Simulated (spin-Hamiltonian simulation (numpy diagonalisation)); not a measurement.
# Zeeman diagram of Cr³⁺

Levels of a spin Hamiltonian for Cr³⁺ with the field along z. Spin S = 3/2; g = 1.9876; D = 413 MHz; E = 92.4 MHz.

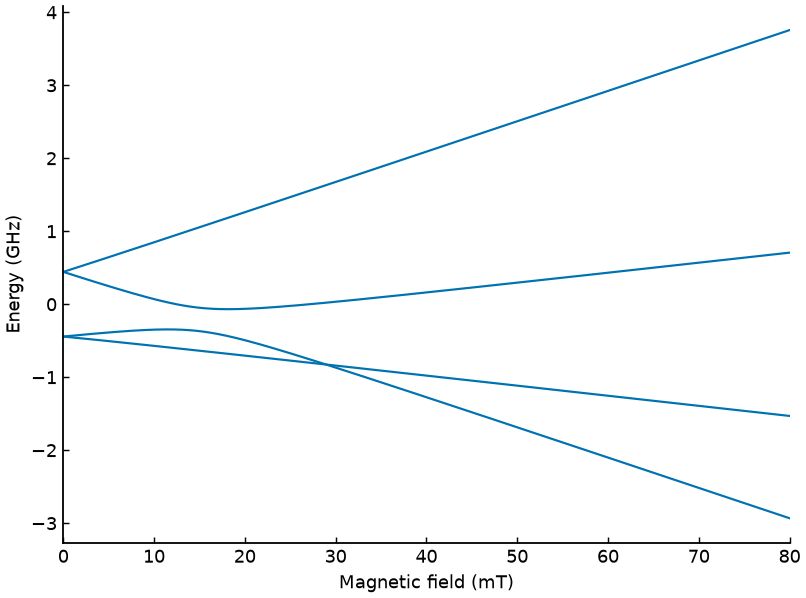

The diagram has 4 levels: 2S + 1 = 4 for the electron spin; the nucleus is left out. At zero field they fall into two groups, 886 MHz apart. The splitting is the zero-field splitting of the electron spin. Levels 1 and 2, counted from below, cross at 28.9 mT. Levels 2 and 3, counted from below, come closest at 14.8 mT, where 320 MHz still part them.

Unless a measurement is named, the values are calculated.
